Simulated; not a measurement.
# Bands of 2H-WS₂ monolayer along high-symmetry lines in an electric field

2H-WS₂ monolayer, a = 3.160 Å in the plane. A PBE calculation by the program (a plane-wave cutoff of 420 eV and 18 × 18 × 1 k-points). The field stands at right angles to the layer. Each panel has its zero at its own valence-band top.

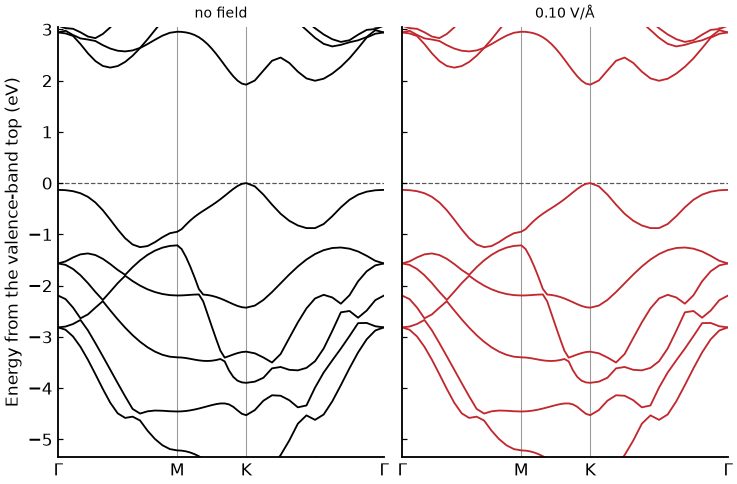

```
   field  gap on the path (eV)  smallest vertical gap (eV)  valence top  conduction bottom
no field                  1.92                        1.92            K                  K
0.10 V/Å                  1.92                        1.92            K                  K
```

The gap on this path changes by less than 0.01 eV. PBE as a rule gives too small a gap, so the measured one is probably larger. Spin–orbit coupling is left out.

What the underlying runs cost (PBE-D3(BJ), WS2, 3 atoms, k-mesh 18×18×1, cutoff 420 eV), all on 2 threads of Arm Neoverse V2, shared host:

| run | wall time |
| --- | --- |
| SCF, bands and DOS | 8.7 s |
| SCF and bands | 8.6 s |
